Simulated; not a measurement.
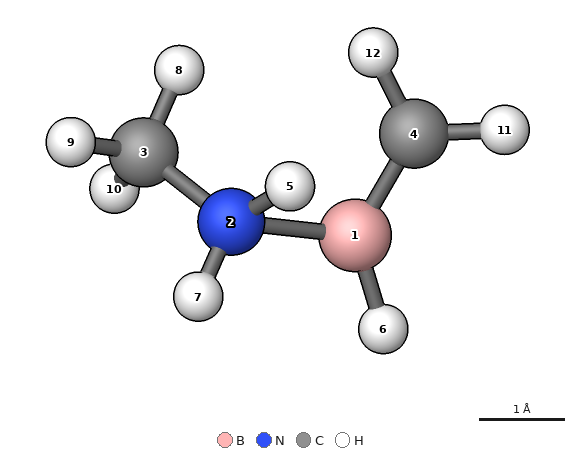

This is the input geometry for a relaxation of C₂H₈BN (started from a transition state, displaced along its imaginary mode). A ball-and-stick model, seen from a free direction.

These are results of an electronic-structure code, RKS PBE0-D4/def2-TZVP, not measurements.

Input file:
```yaml
crystal:
  periodic: [false, false, false]
  atoms:
    - {symbol: B, position_ang: [0.112860, -0.450876, 1.141436]}
    - {symbol: N, position_ang: [0.153247, 0.782373, 0.093012]}
    - {symbol: C, position_ang: [-0.828094, 0.873727, -1.008055]}
    - {symbol: C, position_ang: [0.704732, -1.558849, 0.462251]}
    - {symbol: H, position_ang: [0.969302, 0.217570, 0.003763]}
    - {symbol: H, position_ang: [-0.021326, -0.155711, 2.282820]}
    - {symbol: H, position_ang: [0.261399, 1.687438, 0.550503]}
    - {symbol: H, position_ang: [-0.825327, -0.070051, -1.542725]}
    - {symbol: H, position_ang: [-0.558022, 1.673682, -1.699809]}
    - {symbol: H, position_ang: [-1.849973, 1.054042, -0.649003]}
    - {symbol: H, position_ang: [1.140273, -2.383219, 0.995190]}
    - {symbol: H, position_ang: [0.740830, -1.670124, -0.629382]}
basis:
  gaussian: {orbitals: def2-TZVP}
hamiltonian: {xc: pbe0, dispersion: d4}
relax: {f_tol: 0.005, max_steps: 200}
```

Run as
```bash
dft run in.yaml --threads 4 --pin off --events-out ev --progress --plain --max-ram 9574MiB
```

Where does the relaxation end?

H12 moves most after the best rigid fit: 0.98 Å. Largest moves by element: H 0.98 Å, C 0.30 Å, N 0.24 Å, B 0.22 Å. Near-neighbour distances that change, for instance: B1–H5 1.573 → 2.117 Å, B1–N2 1.619 → 1.595 Å, N2–H5 0.996 → 1.017 Å, B1–H6 1.187 → 1.201 Å. Among the angles between lasting bonds that change: B1–N2–H5 69.3° → 106.1°, C3–N2–H5 120.8° → 110.3°, H5–N2–H7 117.2° → 106.9°. After 16 accepted moves (18 points after the start) the energy has fallen by 21.5 kcal/mol. Largest force component: 3 eV/Å at the start, 0.0029 eV/Å at the end. The line search rejected the trial steps at points 4, 12 of the run, counted from 0. Cost: 73 s on 4 threads of Intel Xeon @ 2.50GHz (shared host).

History of the run:

| step | E − E(0), kcal/mol | largest force component, eV/Å | note |
| --- | --- | --- | --- |
| 0 | 0.00 | 3.0461 |  |
| 1 | -8.52 | 1.1559 |  |
| 2 | -13.69 | 1.6192 |  |
| 3 | -17.96 | 0.8628 |  |
| 4 | -17.61 | 2.1891 | rejected |
| 5 | -19.36 | 0.5495 |  |
| 6 | -20.44 | 0.2343 |  |
| 7 | -20.60 | 0.3155 |  |
| 8 | -20.85 | 0.3232 |  |
| 9 | -21.18 | 0.2091 |  |
| 10 | -21.30 | 0.1621 |  |
| 11 | -21.44 | 0.1084 |  |
| 12 | -20.76 | 0.5242 | rejected |
| 13 | -21.52 | 0.0565 |  |
| 14 | -21.53 | 0.0624 |  |
| 15 | -21.54 | 0.0578 |  |
| 16 | -21.54 | 0.0344 |  |
| 17 | -21.54 | 0.0153 |  |
| 18 | -21.55 | 0.0029 |  |

The structure at the end:

```xyz
12

B     0.1100   -0.5206    0.9281
N     0.2749    0.6928   -0.0945
C    -0.9398    0.9809   -0.8804
C     0.9045   -1.6686    0.6629
H     1.0431    0.4402   -0.7116
H    -0.7015   -0.2575    1.7730
H     0.5617    1.5309    0.4057
H    -1.1945    0.0861   -1.4452
H    -0.7871    1.8255   -1.5552
H    -1.7527    1.1981   -0.1894
H     0.8744   -2.5637    1.2758
H     1.6068   -1.7440   -0.1691
```

After the run, drawn alike:

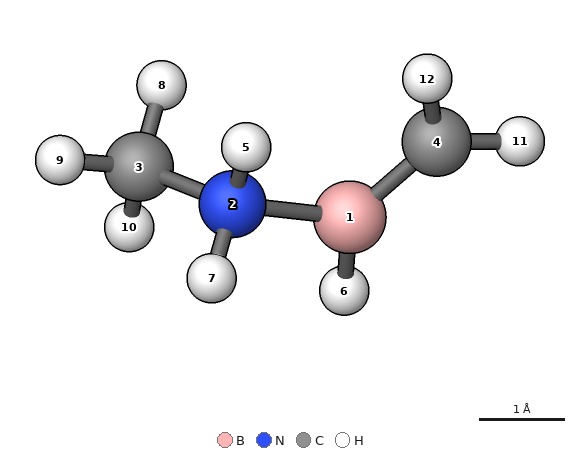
